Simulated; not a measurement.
# A two-dimensional sheet of Mo₂C of the M2X type: a line through an energy map, part 2 of 2

How does the energy of a two-dimensional sheet of Mo₂C of the M2X type (3 atoms in the cell) vary with thickness: height of Mo1 above Mo2, all heights scaled alike, at lattice constant a of the sheet (both vectors scaled alike) = 3.038 Å?

DFT PBE+D3(BJ), scalar-relativistic, plane waves, PAW. Earlier steps stand in the parts before.

### 6 Point (3.038 Å, 2.637 Å)

Contents of input.yaml:

```yaml
crystal:
  lattice:
    - [3.038, 0.0, 0.0]
    - [-1.519, 2.6309851767, 0.0]
    - [0.0, 0.0, 30.0]
  atoms:
    - { symbol: Mo, position: [0.3333333333, 0.6666666667, 0.54395] }
    - { symbol: Mo, position: [0.6666666667, 0.3333333333, 0.45605] }
    - { symbol: C, position: [0.0, 0.0, 0.5] }
  periodic: [true, true, false]
basis:
  ecutwfc: 420
kpoints:
  mp_grid: { grid: [18, 18, 1] }
hamiltonian:
  xc: pbe
  dispersion: d3bj
scf:
  occupations: { method: gaussian, width: 0.1 }
output:
  forces: true
  stress: true
  eigenvalues: true
```

Command:

```
$ dft run input.yaml --threads 1 --pin off --max-ram 3072MiB --backend cpu --events-out ev --progress --plain --runs-dir out
```

Output:

```text
Warning: RAYON_NUM_THREADS=1 ignored (pool sized by the plan → 1); use --threads N
Engine: dft, x86_64-unknown-linux-gnu
Pseudopotentials: kind: paw
Pseudopotential: Mo, paw, valence charge 14, recommended cutoff 420 eV (normal), Mo.paw
Pseudopotential: C, paw, valence charge 4, recommended cutoff 420 eV (normal), C.paw
Functional definition: PBE
  parameter kappa = 0.804
  parameter beta = 0.06672455060314922
  exchange = pbe_x(kappa = kappa, mu = beta*pi^2/3)
  correlation = pbe_c(beta = beta)
Crystal: 3 atoms, lattice volume = 239.788 Å³
Basis set: ecut = 420 eV, 4637 PW (Γ), exchange–correlation on 48×48×432 points (8 copies of the dense FFT grid, shifted against one another)
Bands: 20, of which v1, the nominal top of the filled ones, is band 16 counted from 1 (15 counted from 0)
Symmetry: 12 space group operations
Space group: P-3m1 (ITA 164), of the structure as read, at distance tolerance 6.2e-5 Å
k-points: 37 of 324
Non-local potential: Mo, projectors of the file, l = 0: 3, l = 1: 2, l = 2: 2, l = 3: 1
Non-local potential: C, projectors of the file, l = 0: 2, l = 1: 2, l = 2: 1
PAW form: soft (Blöchl's): semilocal exchange-correlation on the pseudo side does not see the compensation charge
PAW one-centre angular grid: Mo, 590 points (default); XC on 64 Gauss nodes
PAW one-centre angular grid: C, 110 points (default); XC on 64 Gauss nodes
Initial density: superposition of atomic densities (neutral atoms: chi_scale 0, normalization atom), corrected by the library's trained network
Initial wavefunctions: pseudopotential atomic-orbital guess
Functional: x = pbe(κ = 0.804, μ = 0.2195149727645171), c = pbe(β = 0.06672455060314922)
SCF iter   1: F=—  HF=-10160.858342 eV  |F-HF|=—  |Δ(HF+E_count)|=         —  Δρ=3.85e-3  dr2=4.95e-2  ethr=1.77e-3  ⟨swp⟩=10.5  Hψ=5572  notcnv=0
preconditioner: auto → LDOS  [metal: Δε(μ)=0.035 eV  Ē_g=5.079 eV  σ=0.100 eV  W_gap=0.19  n_scr=18 (ndim 8)  ℏωp=9.6 eV  f_vac=0.755  D(μ)=2.34/eV (n_scr^D=12)  β→1.0]
SCF iter   2: F=—  HF=-10160.856958 eV  |F-HF|=—  |Δ(HF+E_count)|=   1.38e-3  Δρ=1.18e-3  dr2=8.77e-3  ethr=1.55e-4  ⟨swp⟩=3.4  Hψ=1758  notcnv=0  defer=3
SCF iter   3: F=—  HF=-10160.856863 eV  |F-HF|=—  |Δ(HF+E_count)|=   9.43e-5  Δρ=5.01e-4  dr2=2.42e-3  ethr=2.74e-5  ⟨swp⟩=3.7  Hψ=1651  notcnv=0  defer=3
SCF iter   4: F=—  HF=-10160.856569 eV  |F-HF|=—  |Δ(HF+E_count)|=   2.94e-4  Δρ=2.06e-4  dr2=2.87e-4  ethr=7.58e-6  ⟨swp⟩=2.9  Hψ=1232  notcnv=0  defer=3
SCF iter   5: F=—  HF=-10160.856560 eV  |F-HF|=—  |Δ(HF+E_count)|=   9.51e-6  Δρ=5.31e-5  dr2=1.79e-5  ethr=8.98e-7  ⟨swp⟩=3.0  Hψ=1471  notcnv=0  defer=3
SCF iter   6: F=—  HF=-10160.856698 eV  |F-HF|=—  |Δ(HF+E_count)|=   1.38e-4  Δρ=1.33e-5  dr2=8.87e-7  ethr=5.58e-8  ⟨swp⟩=3.5  Hψ=1529  notcnv=0  defer=3
SCF iter   7: F=-10160.856698 eV  HF=-10160.856698 eV  |F-HF|=2.73e-8  |Δ(HF+E_count)|=   2.72e-7  Δρ=5.38e-6  dr2=7.82e-8  ethr=3.13e-10  ⟨swp⟩=13.3  Hψ=5179  notcnv=0
SCF 1 converged in 7 iterations: F = -10160.856698 eV  dr2 = 7.82e-8
SCF converged after 7 iterations
Free energy (F): -10160.856698 eV
Harris-Foulkes:  -10160.856698 eV  (|F-HF|=2.73e-8)
Internal energy: -10160.845030 eV  (E = F + TS)
E sigma→0 (E₀):  -10160.850864 eV
Entropy (-TS):   -0.011669 eV (-3.890 meV/atom)
Fermi energy:    -4.931257 eV
--- Per-component energies (eV) ---
  E_band       = -886.323579
  E_kinetic    = 957.362421
  E_local      = -71292.861369  (includes V_loc(G=0)·N_el)
  E_nonlocal   = 311.910499
  E_hartree    = 34969.737321
  E_xc         = -409.144613
  E_vxc        = -509.639181  (∫ρ·V_xc dr)
  E_paw        = -6500.364730  (= ΣΔE_a)
  E_vpaw       = -292.535504  (= ΣTr[D̂ρ^β])
  E_aug_tail   = 0.000102  (compensation charges beyond the density's cutoff)
  E_ewald      = 31803.376895
  E_disp       = -0.861557  (pairwise vdW)
  E_smearing   = -0.011669  (= −TS)
  E_closure    = -0.000000  (closes the sum)
  Σ components = -10160.856698   (vs F -10160.856698, Δ=0.00e0)
--- Forces (eV/Å), atoms counted from 1 ---
  atom   1  Mo     0.00000000    -0.00000000    -2.27579016
  atom   2  Mo     0.00000000     0.00000000     2.27579016
  atom   3  C      0.00000000     0.00000000     0.00000000
  max |Σ_I F_I| component: 3.24e-17 eV/Å
--- 2D stress c σ (N/m, compression-positive) ---
      -16.974254       0.000000       0.000000
       -0.000000     -16.974254      -0.000000
        0.000000       0.000000       0.000000
  P = ½ c Tr σ = -16.9743 N/m
--- Band table (eV; the first three rows and the last of 37) ---
  k-point 0: bands = ["-66.2067", "-66.1760", "-40.5279", "-40.2412", "-39.9317", "-39.9317", "-39.9089", "-39.9089", "-17.1025", "-11.1677", "-8.4262", "-8.4262", "-7.3014", "-5.7260", "-5.7260", "-5.3794", "-5.3652", "-4.4423", "-4.4423", "-3.9315"]
  k-point 1: bands = ["-66.2046", "-66.1743", "-40.5239", "-40.2408", "-39.9483", "-39.9365", "-39.9243", "-39.9117", "-17.0660", "-11.0899", "-8.5497", "-8.4129", "-7.2586", "-5.8581", "-5.6551", "-5.4561", "-5.3206", "-4.5127", "-4.5084", "-3.8545"]
  k-point 2: bands = ["-66.1986", "-66.1695", "-40.5126", "-40.2397", "-39.9956", "-39.9685", "-39.9499", "-39.9200", "-16.9618", "-10.8696", "-8.8690", "-8.3834", "-7.1524", "-6.1422", "-5.7183", "-5.4483", "-5.2500", "-4.6097", "-4.4899", "-3.7212"]
  k-point 36: bands = ["-66.1203", "-66.1203", "-40.3547", "-40.3547", "-40.3465", "-40.2595", "-40.2063", "-40.2063", "-15.8081", "-10.2575", "-10.2575", "-9.2005", "-6.1996", "-6.1092", "-6.1092", "-5.4692", "-3.7917", "-3.7917", "-2.4717", "-2.4717"]
```

Run time: 8.1 s. Hardware: 1 thread of Intel Xeon Platinum 8124M at 3.00GHz (Skylake/Cascade Lake), shared host; peak memory 0.53 GiB.

This gives work function 4.93 eV.

### 7 Grid point (3.038 Å, 2.725 Å)

input.yaml, as its differences from that of step 6:

```diff
@@ -6,4 +6,4 @@
   atoms:
-    - { symbol: Mo, position: [0.3333333333, 0.6666666667, 0.54395] }
-    - { symbol: Mo, position: [0.6666666667, 0.3333333333, 0.45605] }
+    - { symbol: Mo, position: [0.3333333333, 0.6666666667, 0.5454166667] }
+    - { symbol: Mo, position: [0.6666666667, 0.3333333333, 0.4545833333] }
     - { symbol: C, position: [0.0, 0.0, 0.5] }
```

Command:

```
$ dft run input.yaml --threads 1 --pin off --max-ram 3072MiB --backend cpu --events-out ev --progress --plain --runs-dir out
```

Output:

```text
Warning: RAYON_NUM_THREADS=1 ignored (pool sized by the plan → 1); use --threads N
[... 9 set-up lines as earlier in the session ...]
Crystal: 3 atoms, lattice volume = 239.788 Å³
Basis set: ecut = 420 eV, 4637 PW (Γ), exchange–correlation on 48×48×432 points (8 copies of the dense FFT grid, shifted against one another)
Bands: 20, of which v1, the nominal top of the filled ones, is band 16 counted from 1 (15 counted from 0)
[... 2 set-up lines as earlier in the session ...]
k-points: 37 of 324
[... 8 set-up lines as earlier in the session ...]
SCF iter   1: F=—  HF=-10160.652787 eV  |F-HF|=—  |Δ(HF+E_count)|=         —  Δρ=4.11e-3  dr2=1.02e-1  ethr=1.77e-3  ⟨swp⟩=10.4  Hψ=5510  notcnv=0
preconditioner: auto → LDOS  [metal: Δε(μ)=0.019 eV  Ē_g=4.970 eV  σ=0.100 eV  W_gap=0.11  n_scr=18 (ndim 8)  ℏωp=9.6 eV  f_vac=0.751  D(μ)=1.51/eV (n_scr^D=10)  β→1.0]
SCF iter   2: F=—  HF=-10160.647104 eV  |F-HF|=—  |Δ(HF+E_count)|=   5.68e-3  Δρ=2.06e-3  dr2=5.03e-2  ethr=3.19e-4  ⟨swp⟩=3.3  Hψ=1714  notcnv=0  defer=2
SCF iter   3: F=—  HF=-10160.642071 eV  |F-HF|=—  |Δ(HF+E_count)|=   5.03e-3  Δρ=7.28e-4  dr2=4.94e-3  ethr=1.57e-4  ⟨swp⟩=3.0  Hψ=1391  notcnv=0  defer=2
SCF iter   4: F=—  HF=-10160.641808 eV  |F-HF|=—  |Δ(HF+E_count)|=   2.63e-4  Δρ=3.19e-4  dr2=3.88e-4  ethr=1.54e-5  ⟨swp⟩=3.3  Hψ=1401  notcnv=0  defer=2
SCF iter   5: F=—  HF=-10160.641762 eV  |F-HF|=—  |Δ(HF+E_count)|=   4.54e-5  Δρ=8.08e-5  dr2=1.33e-5  ethr=1.21e-6  ⟨swp⟩=3.2  Hψ=1488  notcnv=0  defer=2
SCF iter   6: F=—  HF=-10160.641913 eV  |F-HF|=—  |Δ(HF+E_count)|=   1.51e-4  Δρ=3.15e-5  dr2=2.09e-6  ethr=4.16e-8  ⟨swp⟩=3.5  Hψ=1675  notcnv=0  defer=1
SCF iter   7: F=—  HF=-10160.641913 eV  |F-HF|=—  |Δ(HF+E_count)|=   4.02e-7  Δρ=5.73e-6  dr2=1.19e-7  ethr=6.53e-9  ⟨swp⟩=3.5  Hψ=1634  notcnv=0  defer=1
SCF iter   8: F=-10160.641913 eV  HF=-10160.641913 eV  |F-HF|=7.84e-9  |Δ(HF+E_count)|=   2.66e-8  Δρ=9.80e-7  dr2=3.46e-9  ethr=3.13e-10  ⟨swp⟩=11.6  Hψ=4521  notcnv=0
SCF 1 converged in 8 iterations: F = -10160.641913 eV  dr2 = 3.46e-9
SCF converged after 8 iterations
Free energy (F): -10160.641913 eV
Harris-Foulkes:  -10160.641913 eV  (|F-HF|=7.84e-9)
Internal energy: -10160.633781 eV  (E = F + TS)
E sigma→0 (E₀):  -10160.637847 eV
Entropy (-TS):   -0.008132 eV (-2.711 meV/atom)
Fermi energy:    -4.914731 eV
--- Per-component energies (eV) ---
  E_band       = -883.615179
  E_kinetic    = 955.111765
  E_local      = -70804.931886  (includes V_loc(G=0)·N_el)
  E_nonlocal   = 311.785786
  E_hartree    = 34727.650097
  E_xc         = -408.343859
  E_vxc        = -508.561322  (∫ρ·V_xc dr)
  E_paw        = -6500.195242  (= ΣΔE_a)
  E_vpaw       = -292.311496  (= ΣTr[D̂ρ^β])
  E_aug_tail   = 0.000113  (compensation charges beyond the density's cutoff)
  E_ewald      = 31559.142924
  E_disp       = -0.853478  (pairwise vdW)
  E_smearing   = -0.008132  (= −TS)
  E_closure    = -0.000000  (closes the sum)
  Σ components = -10160.641913   (vs F -10160.641913, Δ=0.00e0)
--- Forces (eV/Å), atoms counted from 1 ---
  atom   1  Mo    -0.00000000    -0.00000000    -2.62311989
  atom   2  Mo     0.00000000     0.00000000     2.62311989
  atom   3  C      0.00000000     0.00000000     0.00000000
  max |Σ_I F_I| component: 1.39e-17 eV/Å
--- 2D stress c σ (N/m, compression-positive) ---
      -19.228698       0.000000       0.000000
       -0.000000     -19.228698      -0.000000
        0.000000       0.000000       0.000000
  P = ½ c Tr σ = -19.2287 N/m
--- Band table (eV; the first three rows and the last of 37) ---
  k-point 0: bands = ["-66.1765", "-66.1539", "-40.4729", "-40.2406", "-39.8887", "-39.8887", "-39.8723", "-39.8723", "-16.9582", "-10.9813", "-8.0634", "-8.0634", "-7.4074", "-5.6211", "-5.6211", "-5.3534", "-5.3339", "-4.3231", "-4.3231", "-3.9640"]
  k-point 1: bands = ["-66.1745", "-66.1522", "-40.4692", "-40.2397", "-39.9051", "-39.8932", "-39.8877", "-39.8752", "-16.9211", "-10.9037", "-8.1944", "-8.0502", "-7.3574", "-5.7478", "-5.5491", "-5.4227", "-5.2934", "-4.4378", "-4.4104", "-3.8760"]
  k-point 2: bands = ["-66.1687", "-66.1473", "-40.4585", "-40.2374", "-39.9519", "-39.9320", "-39.9059", "-39.8840", "-16.8147", "-10.6844", "-8.5300", "-8.0217", "-7.2303", "-6.0274", "-5.6677", "-5.3379", "-5.2380", "-4.5229", "-4.4689", "-3.7426"]
  k-point 36: bands = ["-66.0950", "-66.0950", "-40.3054", "-40.3054", "-40.2891", "-40.2228", "-40.1866", "-40.1866", "-15.5649", "-10.0587", "-10.0587", "-9.0908", "-6.0894", "-6.0110", "-6.0110", "-5.5006", "-3.8296", "-3.8296", "-2.4752", "-2.4752"]
```

Wall time 9.5 s (1 thread of Intel Xeon Platinum 8124M at 3.00GHz (Skylake/Cascade Lake), shared host); peak memory 0.53 GiB.

Read from this run: work function 4.91 eV.

### 8 The run at (3.038 Å, 2.814 Å)

input.yaml, as its differences from that of step 7:

```diff
@@ -6,4 +6,4 @@
   atoms:
-    - { symbol: Mo, position: [0.3333333333, 0.6666666667, 0.5454166667] }
-    - { symbol: Mo, position: [0.6666666667, 0.3333333333, 0.4545833333] }
+    - { symbol: Mo, position: [0.3333333333, 0.6666666667, 0.5469] }
+    - { symbol: Mo, position: [0.6666666667, 0.3333333333, 0.4531] }
     - { symbol: C, position: [0.0, 0.0, 0.5] }
```

Command:

```
$ dft run input.yaml --threads 1 --pin off --max-ram 3072MiB --backend cpu --events-out ev --progress --plain --runs-dir out
```

Output:

```text
[... 32 lines left out ...]
SCF 1 converged in 7 iterations: F = -10160.389973 eV  dr2 = 7.70e-8
SCF converged after 7 iterations
Free energy (F): -10160.389973 eV
Harris-Foulkes:  -10160.389973 eV  (|F-HF|=1.40e-7)
Internal energy: -10160.382979 eV  (E = F + TS)
E sigma→0 (E₀):  -10160.386476 eV
Entropy (-TS):   -0.006994 eV (-2.331 meV/atom)
Fermi energy:    -4.885798 eV
--- Per-component energies (eV) ---
  E_band       = -881.593177
  E_kinetic    = 952.946988
  E_local      = -70309.380170  (includes V_loc(G=0)·N_el)
  E_nonlocal   = 311.684850
  E_hartree    = 34481.399799
  E_xc         = -407.571670
  E_vxc        = -507.520959  (∫ρ·V_xc dr)
  E_paw        = -6500.035068  (= ΣΔE_a)
  E_vpaw       = -292.099336  (= ΣTr[D̂ρ^β])
  E_aug_tail   = 0.000114  (compensation charges beyond the density's cutoff)
  E_ewald      = 31311.417271
  E_disp       = -0.845092  (pairwise vdW)
  E_smearing   = -0.006994  (= −TS)
  E_closure    = -0.000000  (closes the sum)
  Σ components = -10160.389973   (vs F -10160.389973, Δ=0.00e0)
--- Forces (eV/Å), atoms counted from 1 ---
  atom   1  Mo     0.00000000    -0.00000000    -3.03944080
  atom   2  Mo     0.00000000     0.00000000     3.03944080
  atom   3  C      0.00000000     0.00000000     0.00000000
  max |Σ_I F_I| component: 1.26e-29 eV/Å
--- 2D stress c σ (N/m, compression-positive) ---
      -20.875013       0.000000       0.000000
        0.000000     -20.875013       0.000000
        0.000000       0.000000       0.000000
  P = ½ c Tr σ = -20.8750 N/m
--- Band table (eV; the first three rows and the last of 37) ---
  k-point 0: bands = ["-66.1685", "-66.1520", "-40.4449", "-40.2580", "-39.8679", "-39.8679", "-39.8562", "-39.8562", "-16.8283", "-10.8249", "-7.7350", "-7.7350", "-7.5153", "-5.5480", "-5.5480", "-5.3409", "-5.3142", "-4.2237", "-4.2237", "-4.0027"]
  k-point 1: bands = ["-66.1665", "-66.1502", "-40.4414", "-40.2568", "-39.8841", "-39.8722", "-39.8716", "-39.8592", "-16.7906", "-10.7475", "-7.8738", "-7.7212", "-7.4575", "-5.6710", "-5.4754", "-5.4005", "-5.2780", "-4.3981", "-4.3330", "-3.9130"]
  k-point 2: bands = ["-66.1608", "-66.1452", "-40.4313", "-40.2535", "-39.9302", "-39.9157", "-39.8844", "-39.8683", "-16.6821", "-10.5285", "-8.2223", "-7.6920", "-7.3135", "-5.9493", "-5.6246", "-5.2619", "-5.2384", "-4.4796", "-4.4569", "-3.7688"]
  k-point 36: bands = ["-66.0907", "-66.0907", "-40.2841", "-40.2841", "-40.2561", "-40.2060", "-40.1831", "-40.1831", "-15.3401", "-9.8698", "-9.8698", "-8.9978", "-6.0086", "-5.9411", "-5.9411", "-5.5367", "-3.9035", "-3.9035", "-2.4863", "-2.4863"]
```

It took 9.3 s on 1 thread of Intel Xeon Platinum 8124M at 3.00GHz (Skylake/Cascade Lake), shared host; peak memory 0.53 GiB.

This gives work function 4.89 eV.

### 9 Results

What follows sums up all 2 parts.

```
thickness: height of Mo1 above Mo2, all heights scaled alike (Å)  step  energy (meV/atom)  slope (meV/atom per Å)  work function of the top face (eV)
                                                           2.284     –                  0                      89                               4.762
                                                           2.372     3                 19                     336                               4.830
                                                           2.460     4                 57                     522                               4.882
                                                           2.549     5                110                     655                               4.920
                                                           2.637     6                172                     759                               4.931
                                                           2.725     7                244                     874                               4.915
                                                           2.814     8                328                    1013                               4.886
```

Energies count from the lowest point of the line. Rows without a step come from runs not printed here or follow by symmetry. Slopes come from the forces (and the stress, where the cell changes), not from differences of energies.

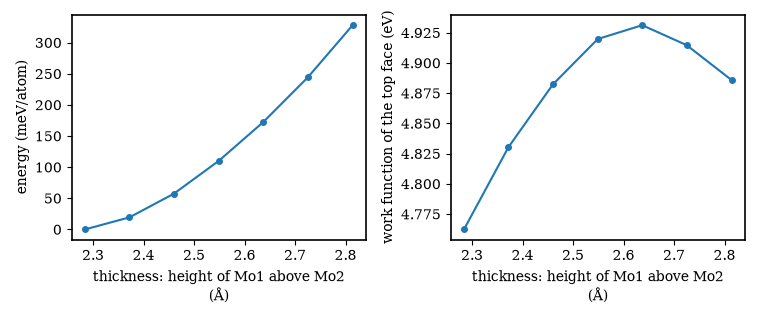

Energy and work function of the top face along the line.

In words: Along this line the energy keeps falling to 2.284 Å, the edge of the range. The highest point computed, at 2.814 Å, lies 328 meV/atom above the lowest. This is one cut through a surface in two coordinates; the map's lowest point lies off it.
